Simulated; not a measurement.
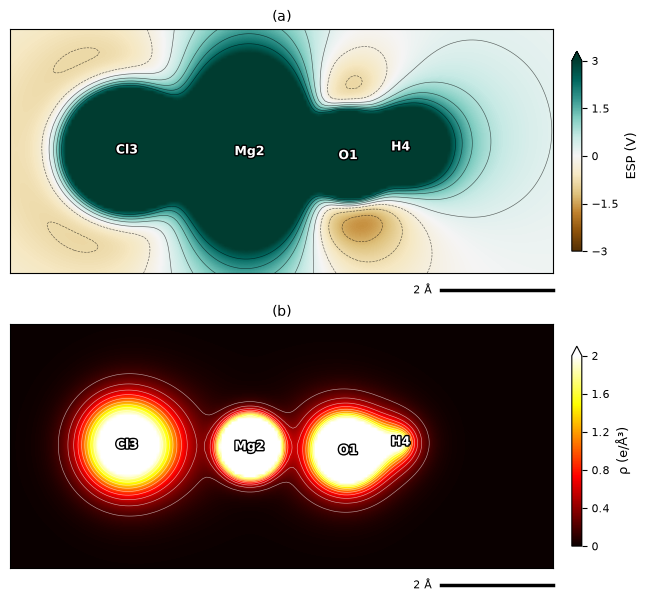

*ClHMgO (SMILES [OH][Mg][Cl]). (a) molecular electrostatic potential; (b) electron density on a plane that holds the molecular axis.*

Geometry: PBE0-D4/def2-TZVP.

Level of theory: RKS PBE0-D4/def2-TZVPP.

```xyz
4

O    -0.3992    1.0386   -0.3643
Mg    0.2397   -0.5148    0.1248
Cl    1.0666   -2.4474    0.6900
H    -0.8515    1.8633   -0.4709
```

Q: Read the bonding off the picture.

A:
- Atoms in the plane: O, Mg, Cl and H.
- Mg–O (1.75 Å): the density is about 0.64 e/Å³ at the midpoint.
- Mg–Cl (2.18 Å): the density is about 0.56 e/Å³ at the midpoint.
- O–H (0.95 Å): ρ at the midpoint is about 3.9 e/Å³.
- Outside the dense part of the molecule the potential is most negative (−1.6 V) near O1.

Time and hardware: the PBE0-D4/def2-TZVPP single point behind this (4 atoms in its input) took 0.65 s of wall time on 4 threads of Arm Neoverse V1. The host was shared, and the program was a development build.
